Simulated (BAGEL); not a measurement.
# A workflow on H2O (water)

Aim: a single-point energy (HF/3-21G), then a single-point energy (CASSCF(2,2)/3-21G) of H2O (water). 

Program for the calculation: BAGEL 1.2.2.

## 1. Starting point

The species is H2O (3 atoms), typed as a singlet with charge 0. As SMILES, `O`. The start is not the relaxed shape.

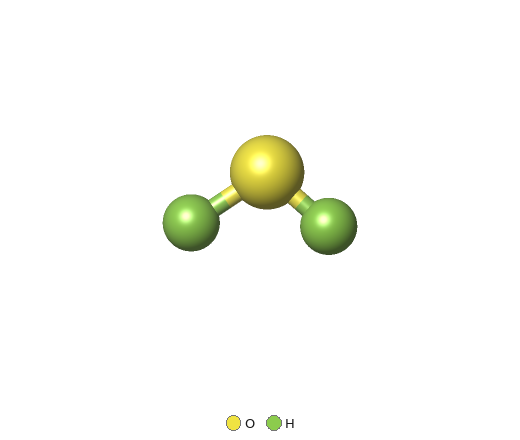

Viewed from a chosen angle; oxygen yellow, hydrogen green.

## 2. The energy at HF/3-21G (density fitting with svp-jkfit) (run 1)

input.json

```json
{ "bagel" : [

{
  "title" : "molecule",
  "basis" : "3-21g",
  "df_basis" : "svp-jkfit",
  "angstrom" : false,
  "geometry" : [
    { "atom" : "O", "xyz" : [ -0.42665481,  0.44412721, -0.17953910 ] },
    { "atom" : "H", "xyz" : [  0.88155724,  1.03632581,  0.59583065 ] },
    { "atom" : "H", "xyz" : [ -0.16417185, -1.34884493, -0.24397876 ] }
  ]
},
{
  "title" : "hf"
},
{
  "title" : "print",
  "file" : "orbitals.molden",
  "orbitals" : true
}

]}
```

Command:

```bash
$ BAGEL_NUM_THREADS=1 BAGEL input.json > input.out
```

What it wrote:

```text
* using 1 threads per process

  ===============================================================
  ===============================================================

  *** Geometry ***

  { "atom" : "O", "xyz" : [     -0.426655,      0.444127,     -0.179539 ] },
  { "atom" : "H", "xyz" : [      0.881557,      1.036326,      0.595831 ] },
  { "atom" : "H", "xyz" : [     -0.164172,     -1.348845,     -0.243979 ] },

  Number of auxiliary basis functions:      113

  Since a DF basis is specified, we compute 2- and 3-index integrals:
    o Being stored without compression. Storage requirement is 0.000 GB

  Number of basis functions:       13
  Number of electrons      :       10

    * METHOD: MOLECULE                             0.01

  *** RHF ***

  === Nuclear Repulsion ===
     9.6795229567

      * DIIS with orbital gradients will be used.

  === RHF iteration (3-21g) ===
      0        -75.48782821          0.08651994           0.00
      1        -75.55588618          0.03820490           0.00
      2        -75.57186309          0.00330168           0.00
      3        -75.57208146          0.00040157           0.00
      4        -75.57208647          0.00004337           0.00
      5        -75.57208654          0.00000755           0.00
      6        -75.57208654          0.00000142           0.00
      7        -75.57208654          0.00000015           0.00
      8        -75.57208654          0.00000004           0.00
      9        -75.57208654          0.00000002           0.00
     10        -75.57208654          0.00000000           0.00
    * SCF iteration converged.

    * Permanent dipole moment:
           (   -0.732971,     0.499098,    -0.338807) a.u.

    * METHOD: HF                                   0.02

    * METHOD: PRINT                                0.00

  ===============================================================
```

Run time: 0.2 s. Hardware: 1 thread of Arm Neoverse V2, shared host.

## 3. A single-point energy at CASSCF(2,2)/3-21G (density fitting with svp-jkfit, 2 states averaged) (run 2)

input.json

```json
{ "bagel": [

{
  "title": "molecule",
  "basis": "3-21g",
  "df_basis": "svp-jkfit",
  "geometry": [
    { "atom": "O", "xyz": [    -0.42665481,     0.44412721,    -0.17953910 ] },
    { "atom": "H", "xyz": [     0.88155724,     1.03632581,     0.59583065 ] },
    { "atom": "H", "xyz": [    -0.16417185,    -1.34884493,    -0.24397876 ] }
  ]
},

{
  "title": "hf"
},

{
  "title": "casscf",
  "nstate": 2,
  "nact": 2,
  "nclosed": 4,
  "active": [2, 6],
  "maxiter": 200,
  "natocc": true
},

{
  "title": "print",
  "file": "orbitals.molden",
  "orbitals": true
}

]}
```

Command:

```bash
$ BAGEL_NUM_THREADS=1 BAGEL input.json > input.out
```

What it wrote:

```text
* using 1 threads per process

  ===============================================================
  ===============================================================

  *** Geometry ***

  { "atom" : "O", "xyz" : [     -0.426655,      0.444127,     -0.179539 ] },
  { "atom" : "H", "xyz" : [      0.881557,      1.036326,      0.595831 ] },
  { "atom" : "H", "xyz" : [     -0.164172,     -1.348845,     -0.243979 ] },

  Number of auxiliary basis functions:      113

  Since a DF basis is specified, we compute 2- and 3-index integrals:
    o Being stored without compression. Storage requirement is 0.000 GB

  Number of basis functions:       13
  Number of electrons      :       10

    * METHOD: MOLECULE                             0.01

  *** RHF ***

  === Nuclear Repulsion ===
     9.6795229567

      * DIIS with orbital gradients will be used.

  === RHF iteration (3-21g) ===
      0        -75.48782821          0.08651994           0.00
      1        -75.55588618          0.03820490           0.00
      2        -75.57186309          0.00330168           0.00
      3        -75.57208146          0.00040157           0.00
      4        -75.57208647          0.00004337           0.00
      5        -75.57208654          0.00000755           0.00
      6        -75.57208654          0.00000142           0.00
      7        -75.57208654          0.00000015           0.00
      8        -75.57208654          0.00000004           0.00
      9        -75.57208654          0.00000002           0.00
     10        -75.57208654          0.00000000           0.00
    * SCF iteration converged.

    * Permanent dipole moment:
           (   -0.732971,     0.499098,    -0.338807) a.u.

    * METHOD: HF                                   0.02

  ---------------------------
      CASSCF calculation
  ---------------------------

    ==== Active orbitals : =====
         Orbital 2
         Orbital 6
    ============================

    * nstate   :      2
    * nclosed  :      4
    * nact     :      2
    * nvirt    :      7
  === CASSCF iteration (3-21g) ===

    * Using the second-order algorithm

      0  0       -75.57307389     5.41e-02      0.00
      0  1       -74.28508611     0.00e+00      0.00

      1  0       -75.56398311     1.77e-03      0.00
      1  1       -74.31358685     0.00e+00      0.00

      2  0       -75.56398285     2.40e-05      0.00
      2  1       -74.31363957     0.00e+00      0.00

      3  0       -75.56398070     3.73e-07      0.00
      3  1       -74.31364172     0.00e+00      0.00

      4  0       -75.56398068     5.83e-09      0.00
      4  1       -74.31364175     0.00e+00      0.00

    * Second-order optimization converged. *

     guess   0:   closed 1.                   open ..
     guess   1:   closed ..                   open 11

  === FCI iteration ===

      0  0       -75.56332232     2.11e-02      0.00
      0  1       -74.31363875     1.04e-03      0.00

      1  0 *     -75.56398068     4.93e-15      0.00
      1  1 *     -74.31364175     2.51e-16      0.00

     * ci vector, state   0, <S^2> = 0.0000
       2.     0.9956775942
       ab     0.0647412879
       ba     0.0647412879

     * ci vector, state   1, <S^2> = 0.0000
       ba     0.7041367521
       ab     0.7041367521
       2.    -0.0915467764

    * METHOD: CASSCF                               0.02

    * METHOD: PRINT                                0.00

  ===============================================================
```

It took 0.22 s on 1 thread of Arm Neoverse V2, shared host.

## 4. Summary of results

| quantity | value |
| --- | --- |
| run 1, HF/3-21G: total energy | -75.57209 Eh |
| run 1, HF/3-21G: dipole moment | 2.41 D |
| run 1, HF/3-21G: HOMO energy | -13.12 eV |
| run 1, HF/3-21G: LUMO energy | 7.48 eV |
| run 1, HF/3-21G: HOMO–LUMO gap | 20.60 eV |
| run 2, CASSCF(2,2)/3-21G: energy of the lowest of 2 roots | -75.56398 Eh |
| run 2, CASSCF(2,2)/3-21G: lowest excitation energy within this active space | 34.02 eV |
